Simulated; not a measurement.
# H adsorbed on Al: density of states

H on a (110) slab of Al, 5 metal layers, three H atoms per 2 × 2 cell. Computed with PBE (a plane-wave cutoff of 420 eV and 6 × 8 × 1 k-points). Curves are smoothed (Gaussian, σ = 0.15 eV).

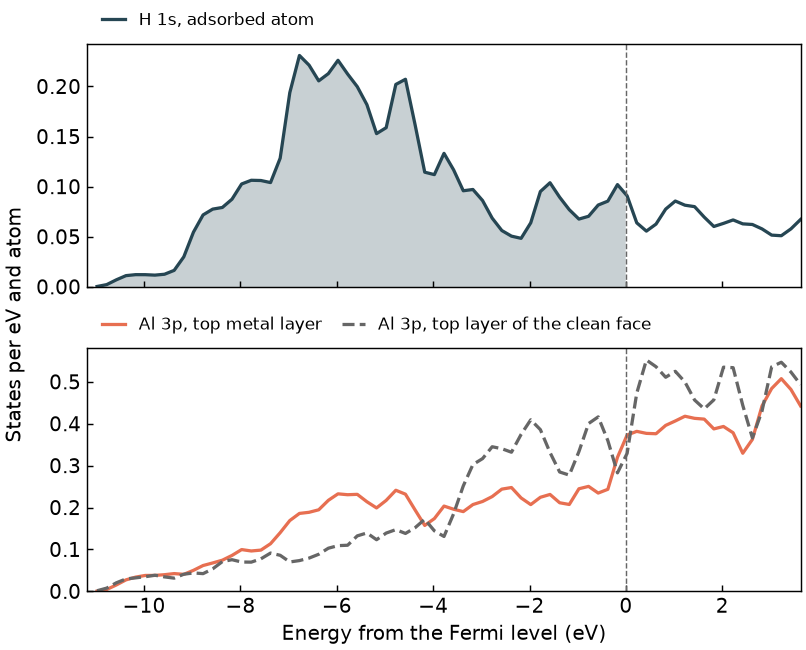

The filled H 1s states hold 1.1 electrons and peak at −6.8 eV, −4.6 eV and −1.6 eV. The work function is 4.06 eV, against 3.95 eV for the clean face.

Run times and hardware (PBE, cutoff 420 eV), all on 4 threads of Arm Neoverse V1, shared host:

| run | formula | atoms | k-mesh | wall time |
| --- | --- | --- | --- | --- |
| relaxation of atoms and DOS | Al | 5 | 10×14×1 | 14 s |
| SCF, states at listed k-points, fields at the nuclei and DOS | Al20H3 | 23 | 6×8×1 | 96 s |
